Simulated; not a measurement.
# Al₂H₃S (SMILES [AlH][AlH][SH]) (doublet): what the fields show

Input file:

```
crystal:
  periodic: [false, false, false]
  atoms:
    - { symbol: Al, position_ang: [-1.65055, -0.63398, -0.97825] }
    - { symbol: Al, position_ang: [0.22678, 1.03273, -0.24664] }
    - { symbol: S, position_ang: [0.91875, -0.72158, 0.98223] }
    - { symbol: H, position_ang: [-2.70462, -1.83922, -1.30317] }
    - { symbol: H, position_ang: [1.26129, 2.22323, 0.03644] }
    - { symbol: H, position_ang: [-0.05576, -1.52168, 0.55292] }
magnetization:
  spin_polarized: true
  initial_magnetization: 1
basis:
  gaussian: { orbitals: def2-SVP }
hamiltonian:
  xc: b3lyp
  dispersion: d4
relax:
  f_tol: 0.015
  max_steps: 40
output:
  orbitals: {}
```

Run with:

```sh
dft run input.yaml --threads 1 --pin off --max-ram 2048MiB --backend cpu --events-out ev --progress --plain --runs-dir out
```

The fields are those of the relaxed geometry.

Computed with UKS B3LYP-D4/def2-SVP.

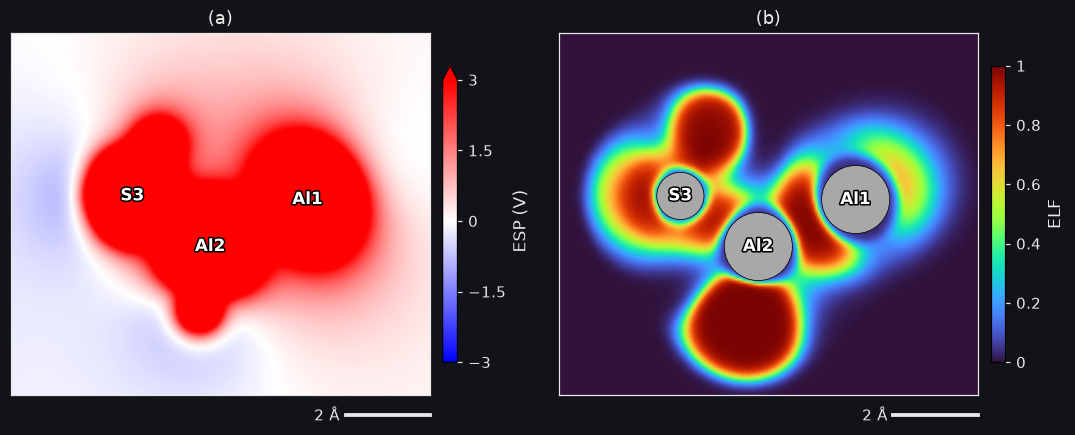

Figure 1. (a) molecular electrostatic potential; (b) electron localisation function on the plane of atoms Al1, Al2 and S3. Grey discs cover the atomic cores in the ELF map.

Q: What do the fields say about this system?

A:
- The section cuts through Al and S sites.
- Al–S (2.21 Å): the ELF peaks at about 0.90 in the valence shell of S, 1.0 Å from its nucleus, and is about 0.90 at the midpoint.
- Al–Al (2.57 Å): the ELF peaks at about 1 between the atoms (a shared electron pair).
- The ELF also peaks beside S3, away from the bonds: non-bonding electrons, paired or unpaired.
- In this plane, outside the dense part of the molecule, the potential is most negative (−0.8 V) near S3.

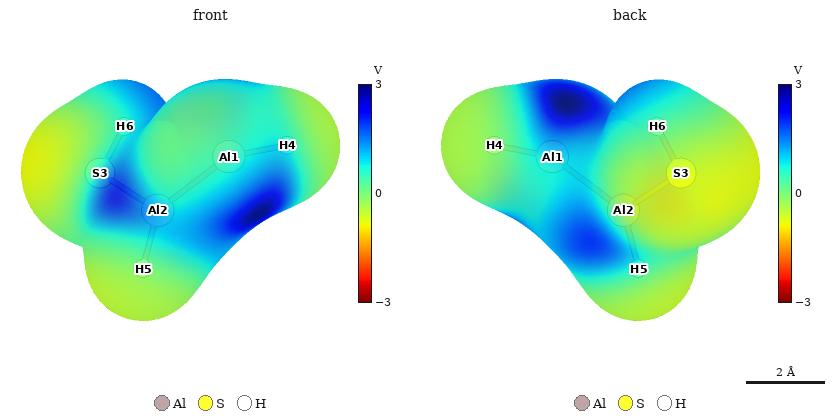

Figure 2. The electrostatic potential painted on the density surface at 0.002 e/bohr³, seen from the front and from behind; the colour scale runs from red (negative) to blue (positive).

Q: Describe the electrostatic potential map.

A: The most negative region (about −0.8 V) lies over S3, the most positive (about +2.9 V) over Al1.

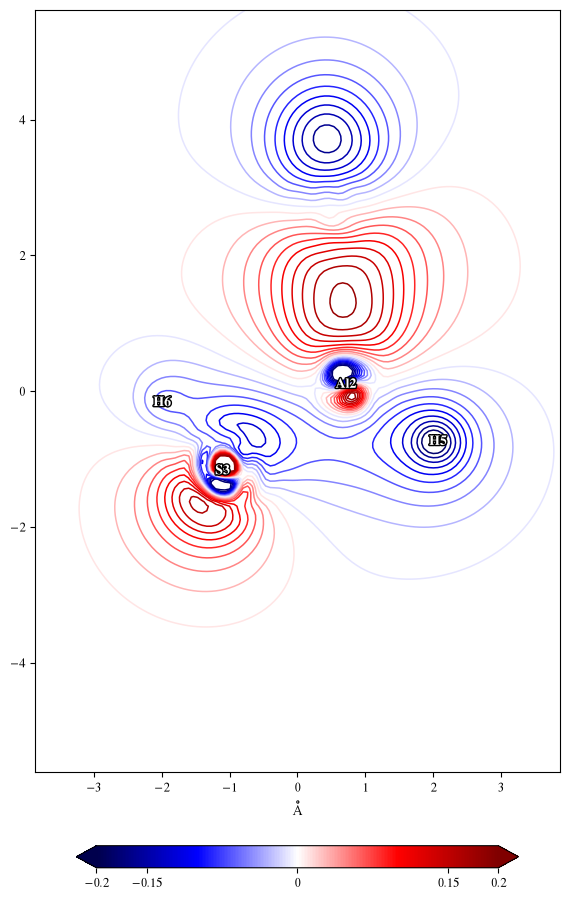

Figure 3. The HOMO−1 (α) on the plane of atoms S3, Al2 and H5 (values in Å⁻³ᐟ²; the overall sign is arbitrary).

Q: Where does this orbital lie, and at what energy?

A: By Hirshfeld shares it lies mainly on S3 (about 60 %), Al2 (about 15 %), Al1 (about 10 %) and H4 (about 5 %). Its energy is −7.24 eV.

Timing: the B3LYP-D4/def2-SVP relaxation behind this (6 atoms in its input) took 59 s (wall time) on one thread of Arm Neoverse V1, with a peak memory of 0.18 GiB. The host was shared with other jobs. The program was a development build.
